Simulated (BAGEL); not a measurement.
# [SiF3]− (SMILES F[Si-](F)F) at RI-MP2/aug-cc-pVDZ (density fitting with qzvpp-jkfit)

Aim: the energy change on altering one bond length of [SiF3]− at RI-MP2/aug-cc-pVDZ (density fitting with qzvpp-jkfit), from 2 runs. 

The calculation is run with BAGEL 1.2.2.

1 further run of the same task is left out (set aside as unsound or not needed).

## 1. The molecule

[SiF3]−: 4 atoms, total charge -1, spin state singlet. As SMILES, `F[Si-](F)F`. Geometry: relaxed at GFN2-xTB.

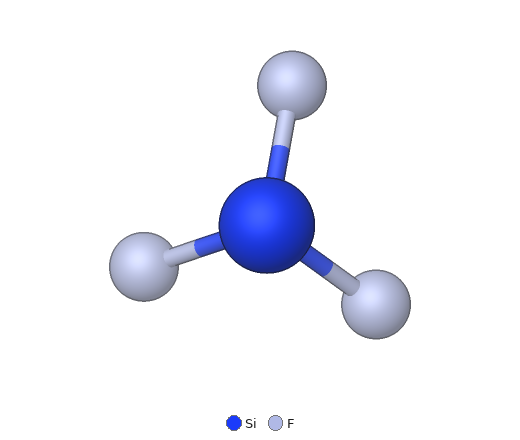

Viewed from a chosen angle; silicon blue, fluorine light blue.

## 2. The energy at RI-MP2/aug-cc-pVDZ (density fitting with qzvpp-jkfit)

Input file input.json:

```json
{ "bagel" : [

{
  "title" : "molecule",
  "basis" : "aug-cc-pvdz.json",
  "df_basis" : "qzvpp-jkfit",
  "angstrom" : true,
  "geometry" : [
    { "atom" : "Si", "xyz" : [      -0.004470,       0.005770,       0.685050 ] },
    { "atom" : "F", "xyz" : [       1.428310,      -0.030960,      -0.216950 ] },
    { "atom" : "F", "xyz" : [      -0.687310,       1.250250,      -0.242810 ] },
    { "atom" : "F", "xyz" : [      -0.736530,      -1.225060,      -0.225300 ] }
  ]
},

{
  "title" : "hf",
  "charge" : -1
},

{
  "title" : "mp2",
  "charge" : -1,
  "ncore" : 8
}

]}
```

The basis set aug-cc-pVDZ is read from a file made from the Basis Set Exchange's data (not shown).

Launch:

```bash
BAGEL_NUM_THREADS=1 BAGEL input.json > input.out
```

The log of the run:

```text
* using 1 threads per process

  ===============================================================
  ===============================================================

  *** Geometry ***

  { "atom" : "Si", "xyz" : [     -0.008447,      0.010904,      1.294557 ] },
  { "atom" : "F", "xyz" : [      2.699115,     -0.058506,     -0.409976 ] },
  { "atom" : "F", "xyz" : [     -1.298828,      2.362630,     -0.458844 ] },
  { "atom" : "F", "xyz" : [     -1.391840,     -2.315028,     -0.425755 ] },

  Number of auxiliary basis functions:      359

  Since a DF basis is specified, we compute 2- and 3-index integrals:
    o Being stored without compression. Storage requirement is 0.026 GB

  Number of basis functions:       96
  Number of electrons      :       41

    * METHOD: MOLECULE                             0.11

  *** RHF ***

  === Nuclear Repulsion ===
   169.9611639501

      * DIIS with orbital gradients will be used.

  === RHF iteration (aug-cc-pvdz.json) ===
      0       -586.99403547          0.02280034           0.04
      1       -587.25034191          0.01878923           0.04
      2       -587.48345475          0.00183694           0.04
      3       -587.48704297          0.00027286           0.04
      4       -587.48719963          0.00007771           0.04
      5       -587.48721179          0.00001775           0.04
      6       -587.48721222          0.00000731           0.04
      7       -587.48721228          0.00000210           0.04
      8       -587.48721228          0.00000045           0.04
      9       -587.48721228          0.00000013           0.04
     10       -587.48721228          0.00000004           0.04
     11       -587.48721228          0.00000001           0.04
     12       -587.48721228          0.00000000           0.04
    * SCF iteration converged.

    * Permanent dipole moment:
           (   -0.006847,    -0.001226,     0.147798) a.u.

    * METHOD: HF                                   0.55

  *** RHF ***

  === Nuclear Repulsion ===
   169.9611639501

      * DIIS with orbital gradients will be used.

  === RHF iteration (aug-cc-pvdz.json) ===
      0       -587.48721228          0.00000000           0.03
    * SCF iteration converged.

    * Permanent dipole moment:
           (   -0.006847,    -0.001226,     0.147799) a.u.

  === DF-MP2 calculation ===

    * freezing 8 orbitals
    * 3-index integral transformation done
    * assembly done

      MP2 correlation energy:   -0.7242144834      0.03

      MP2 total energy:       -588.2114267682

    * METHOD: MP2                                  0.11

  ===============================================================
```

It took 0.9 s on 1 thread of Arm Neoverse V2, shared host; peak memory 0.099 GiB.

## 3. The distorted shape

Input file input.json:

```json
{ "bagel": [

{
  "title": "molecule",
  "basis": "aug-cc-pvdz.json",
  "df_basis": "qzvpp-jkfit",
  "angstrom": true,
  "geometry": [
    { "atom": "Si", "xyz": [   -0.720867,    0.024135,    1.136054 ] },
    { "atom": "F", "xyz": [    1.428310,   -0.030960,   -0.216950 ] },
    { "atom": "F", "xyz": [   -1.403707,    1.268615,    0.208194 ] },
    { "atom": "F", "xyz": [   -1.452927,   -1.206695,    0.225704 ] }
  ]
},
{ "title": "hf", "charge": -1 },
{ "title": "mp2", "charge": -1, "ncore": 8 }

]}
```

The basis set aug-cc-pVDZ is read from a file made from the Basis Set Exchange's data (not shown).

Launch:

```bash
BAGEL_NUM_THREADS=1 BAGEL input.json > input.out
```

The log of the run:

```text
* using 1 threads per process

  ===============================================================
  ===============================================================

  *** Geometry ***

  { "atom" : "Si", "xyz" : [     -1.362241,      0.045609,      2.146831 ] },
  { "atom" : "F", "xyz" : [      2.699115,     -0.058506,     -0.409976 ] },
  { "atom" : "F", "xyz" : [     -2.652622,      2.397335,      0.393430 ] },
  { "atom" : "F", "xyz" : [     -2.745634,     -2.280323,      0.426519 ] },

  Number of auxiliary basis functions:      359

  Since a DF basis is specified, we compute 2- and 3-index integrals:
    o Being stored without compression. Storage requirement is 0.026 GB

  Number of basis functions:       96
  Number of electrons      :       41

    * METHOD: MOLECULE                             0.11

  *** RHF ***

  === Nuclear Repulsion ===
   149.4369268309

      * DIIS with orbital gradients will be used.

  === RHF iteration (aug-cc-pvdz.json) ===
      0       -586.82708591          0.02458337           0.04
      1       -586.98997406          0.02540779           0.04
      2       -587.40702640          0.00278359           0.04
      3       -587.41168465          0.00139534           0.04
      4       -587.41361215          0.00029251           0.04
      5       -587.41374207          0.00007547           0.04
      6       -587.41375402          0.00002312           0.04
      7       -587.41375511          0.00000526           0.04
      8       -587.41375517          0.00000193           0.04
      9       -587.41375517          0.00000066           0.04
     10       -587.41375518          0.00000025           0.04
     11       -587.41375518          0.00000010           0.04
     12       -587.41375518          0.00000005           0.04
     13       -587.41375518          0.00000001           0.04
     14       -587.41375518          0.00000001           0.04
    * SCF iteration converged.

    * Permanent dipole moment:
           (    1.928104,    -0.051149,    -1.170302) a.u.

    * METHOD: HF                                   0.63

  *** RHF ***

  === Nuclear Repulsion ===
   149.4369268309

      * DIIS with orbital gradients will be used.

  === RHF iteration (aug-cc-pvdz.json) ===
      0       -587.41375518          0.00000000           0.04
    * SCF iteration converged.

    * Permanent dipole moment:
           (    1.928104,    -0.051149,    -1.170301) a.u.

  === DF-MP2 calculation ===

    * freezing 8 orbitals
    * 3-index integral transformation done
    * assembly done

      MP2 correlation energy:   -0.7381458384      0.03

      MP2 total energy:       -588.1519010136

    * METHOD: MP2                                  0.11

  ===============================================================
```

It took 0.98 s on 1 thread of Arm Neoverse V2, shared host; peak memory 0.099 GiB.

## 4. Results

Level: RI-MP2/aug-cc-pVDZ (density fitting with qzvpp-jkfit), 8 core orbitals frozen.

| quantity | value |
| --- | --- |
| first shape: total energy | -588.21143 Eh |
| first shape: correlation energy (8 core orbitals frozen) | -724.2 mEh |
| distorted shape: total energy | -588.15190 Eh |
| distorted shape: correlation energy (8 core orbitals frozen) | -738.1 mEh |
| energy change with the Si1–F2 bond stretched from 1.693 to 2.540 Å | 1.620 eV |

**Reading.** With the Si1–F2 bond stretched from 1.693 to 2.540 Å the energy rises by 1.62 eV (37 kcal/mol). The first shape isn't relaxed at this level, so the change isn't measured from a minimum.
